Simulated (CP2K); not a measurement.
# SnHCl3O (SMILES [OH][Sn]([Cl])([Cl])[Cl]) at PM3

What is the energy change on altering one bond length of SnHCl3O at PM3? 

The results are computed with CP2K 2026.2.

5 further runs of the same task are left out: 3 that didn't finish, 2 set aside as unsound or not needed. Runs told in other sessions of the task aren't counted.

**1. The structure to begin with**

SnHCl3O has 6 atoms, charge 0, and is taken as a singlet. SMILES: `[OH][Sn]([Cl])([Cl])[Cl]`. The coordinates come from a PBE0-D4/def2-TZVP relaxation.

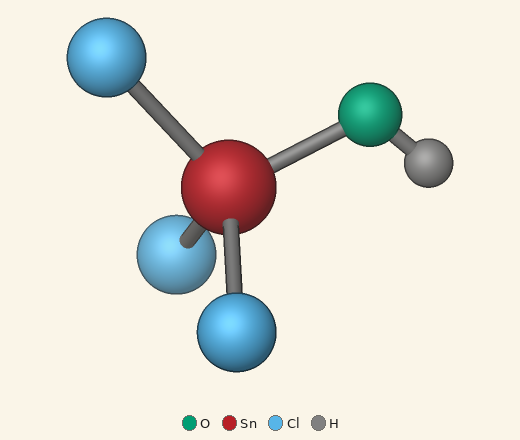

The structure, seen from a chosen angle (oxygen teal, tin red, chlorine blue, hydrogen grey).

**2. The energy at PM3**

Contents of molecule.pdb:

```
HETATM    1 O    MOL A   1      -0.674   0.478   1.364  1.00  0.00           O
HETATM    2 Sn   MOL A   1       0.252  -0.201  -0.190  1.00  0.00          SN
HETATM    3 Cl   MOL A   1       1.931  -1.530   0.595  1.00  0.00          CL
HETATM    4 Cl   MOL A   1      -1.175  -1.411  -1.520  1.00  0.00          CL
HETATM    5 Cl   MOL A   1       1.105   1.526  -1.439  1.00  0.00          CL
HETATM    6 H    MOL A   1      -1.396   1.074   1.144  1.00  0.00           H
END
```

Contents of run.inp:

```
&GLOBAL
  PROJECT run
  RUN_TYPE ENERGY
  PRINT_LEVEL MEDIUM
&END GLOBAL
&FORCE_EVAL
  METHOD Quickstep
  &DFT
    &QS
      METHOD PM3
      EPS_DEFAULT 1.0E-10
      &SE
        &COULOMB
          CUTOFF [angstrom] 50
          RC_RANGE [angstrom] 0
        &END COULOMB
        &EXCHANGE
          CUTOFF [angstrom] 50
          RC_RANGE [angstrom] 0
        &END EXCHANGE
      &END SE
    &END QS
    &POISSON
      PERIODIC NONE
      POISSON_SOLVER ANALYTIC
    &END POISSON
    &SCF
      SCF_GUESS ATOMIC
      EPS_SCF 1.0E-06
      MAX_SCF 30
      &OT
        MINIMIZER DIIS
        PRECONDITIONER FULL_SINGLE_INVERSE
      &END OT
      &OUTER_SCF
        EPS_SCF 1.0E-06
        MAX_SCF 5
      &END OUTER_SCF
    &END SCF
    &PRINT
      &MOMENTS
        PERIODIC F
        REFERENCE COM
        MAX_MOMENT 1
      &END MOMENTS
      &MO_CUBES
        NLUMO 3
        NHOMO -1
        WRITE_CUBE F
      &END MO_CUBES
      &HIRSHFELD OFF
      &END HIRSHFELD
    &END PRINT
  &END DFT
  &SUBSYS
    &CELL
      ABC 19.3 19.1 18.9
      PERIODIC NONE
    &END CELL
    &TOPOLOGY
      COORD_FILE_NAME molecule.pdb
      COORD_FILE_FORMAT PDB
      CONN_FILE_FORMAT OFF
      &CENTER_COORDINATES
      &END CENTER_COORDINATES
    &END TOPOLOGY
  &END SUBSYS
&END FORCE_EVAL
```

Started as:

```bash
$ OMP_NUM_THREADS=1 cp2k.psmp -i run.inp -o run.out
```

The program printed:

```text
CP2K| version string:                                       CP2K version 2026.2
[...]
 GLOBAL| Method name                                                        CP2K
[...]
 GLOBAL| Run type                                                         ENERGY
[...]
                             - Atoms:                                          6
[...]
                             - Spherical basis functions:                     21
[...]
 Number of electrons:                                                         32
[...]
     1 OT DIIS     0.80E-01    0.0     0.39138320       -45.6844857685 -4.57E+01
[...]
    18 OT DIIS     0.80E-01    0.0     0.00000089       -49.3914731239 -1.79E-10
  *** SCF run converged in    18 steps ***
  Core-core repulsion energy [eV]:                           1863.83536178991312
  Core Hamiltonian energy [eV]:                             -2091.06969650387873
  Two-electron integral energy [eV]:                        -2233.55199940257216
  Electronic energy [eV]:                                   -3207.84569620516504
  Total energy [eV]:                                        -1344.01033441525169
  Atomic reference energy [eV]:                              1338.63249328475695
  Heat of formation [kcal/mol]:                              -124.01597244788961
[...]
 SE_DIPOLE| Moment [Debye]          1.41542043      -1.11374141      -0.74240823
 SE_DIPOLE| Derivative [a.u.]       0.00000000       0.00000000       0.00000000
 *** WARNING in qs_scf_post_se.F:140 :: Printing of MO cube files not ***
 *** implemented for Semi-Empirical method.                           ***
 ENERGY| Total FORCE_EVAL ( QS ) energy [hartree]            -49.391473123900923
[...]
```

Run time: 0.6 s. Hardware: 1 thread of Arm Neoverse V1, shared host.

**3. The distorted shape**

Contents of molecule.pdb:

```
HETATM    1 O    MOL A   1      -0.246   0.841   1.762  1.00  0.00           O
HETATM    2 Sn   MOL A   1       0.680   0.162   0.209  1.00  0.00          SN
HETATM    3 Cl   MOL A   1       2.359  -1.167   0.994  1.00  0.00          CL
HETATM    4 Cl   MOL A   1      -1.175  -1.411  -1.520  1.00  0.00          CL
HETATM    5 Cl   MOL A   1       1.533   1.889  -1.040  1.00  0.00          CL
HETATM    6 H    MOL A   1      -0.968   1.438   1.542  1.00  0.00           H
END
```

Contents of gas.inp:

```
&GLOBAL
  PROJECT gas
  RUN_TYPE ENERGY
  PRINT_LEVEL MEDIUM
&END GLOBAL
&FORCE_EVAL
  METHOD QS
  &DFT
    # Quickstep
    &QS
      METHOD PM3
      EPS_DEFAULT 1.0E-10
      &SE
        &COULOMB
          CUTOFF [angstrom] 50
          RC_RANGE [angstrom] 0
        &END COULOMB
        &EXCHANGE
          CUTOFF [angstrom] 50
          RC_RANGE [angstrom] 0
        &END EXCHANGE
      &END SE
    &END QS
    # cluster boundary conditions
    &POISSON
      PERIODIC NONE
      POISSON_SOLVER ANALYTIC
    &END POISSON
    &SCF
      SCF_GUESS ATOMIC
      EPS_SCF 1.0E-06
      MAX_SCF 30
      &OT
        MINIMIZER DIIS
        PRECONDITIONER FULL_SINGLE_INVERSE
      &END OT
      &OUTER_SCF
        EPS_SCF 1.0E-06
        MAX_SCF 5
      &END OUTER_SCF
    &END SCF
    # extra output
    &PRINT
      &MOMENTS
        PERIODIC F
        REFERENCE COM
        MAX_MOMENT 1
      &END MOMENTS
      &MO_CUBES
        NLUMO 3
        NHOMO -1
        WRITE_CUBE F
      &END MO_CUBES
      &HIRSHFELD OFF
      &END HIRSHFELD
    &END PRINT
  &END DFT
  # atoms, cell and kinds
  &SUBSYS
    &CELL
      ABC 19.5 19.3 19.3
      PERIODIC NONE
    &END CELL
    &TOPOLOGY
      COORD_FILE_NAME molecule.pdb
      COORD_FILE_FORMAT PDB
      CONN_FILE_FORMAT OFF
      &CENTER_COORDINATES
      &END CENTER_COORDINATES
    &END TOPOLOGY
  &END SUBSYS
&END FORCE_EVAL
```

Started as:

```bash
$ OMP_NUM_THREADS=1 cp2k.psmp -i gas.inp -o gas.out
```

The program printed:

```text
CP2K| version string:                                       CP2K version 2026.2
[...]
 GLOBAL| Method name                                                        CP2K
[...]
 GLOBAL| Run type                                                         ENERGY
[...]
                             - Atoms:                                          6
[...]
                             - Spherical basis functions:                     21
[...]
 Number of electrons:                                                         32
[...]
     1 OT DIIS     0.80E-01    0.0     0.38856872       -45.6621695905 -4.57E+01
[...]
    30 OT DIIS     0.80E-01    0.0     0.00000080       -49.3390728371 -1.09E-10
  *** SCF run converged in    30 steps ***
  Core-core repulsion energy [eV]:                           1756.87732818588120
  Core Hamiltonian energy [eV]:                             -2083.38231261176770
  Two-electron integral energy [eV]:                        -2032.15893133966711
  Electronic energy [eV]:                                   -3099.46177828160126
  Total energy [eV]:                                        -1342.58445009571983
  Atomic reference energy [eV]:                              1338.63249328475695
  Heat of formation [kcal/mol]:                               -91.13429628936304
[...]
 SE_DIPOLE| Moment [Debye]          0.56147260      -1.69401224      -1.31270732
 SE_DIPOLE| Derivative [a.u.]       0.00000000       0.00000000       0.00000000
 *** WARNING in qs_scf_post_se.F:140 :: Printing of MO cube files not ***
 *** implemented for Semi-Empirical method.                           ***
 ENERGY| Total FORCE_EVAL ( QS ) energy [hartree]            -49.339072837055966
[...]
```

Run time: 0.7 s. Hardware: 1 thread of Arm Neoverse V1, shared host.

**4. Outcome**

Level: PM3.

```
                                                           quantity            value
                                          first shape: total energy     -49.39147 Eh
                                         first shape: dipole moment           1.95 D
                                     first shape: heat of formation  -124.0 kcal/mol
                                      distorted shape: total energy     -49.33907 Eh
                                     distorted shape: dipole moment           2.22 D
                                 distorted shape: heat of formation   -91.1 kcal/mol
energy change with the Sn2–Cl4 bond stretched from 2.296 to 2.984 Å         1.426 eV
```

With the Sn2–Cl4 bond stretched from 2.296 to 2.984 Å the energy rises by 1.43 eV (33 kcal/mol). The first shape isn't relaxed at this level, so the change isn't measured from a minimum.
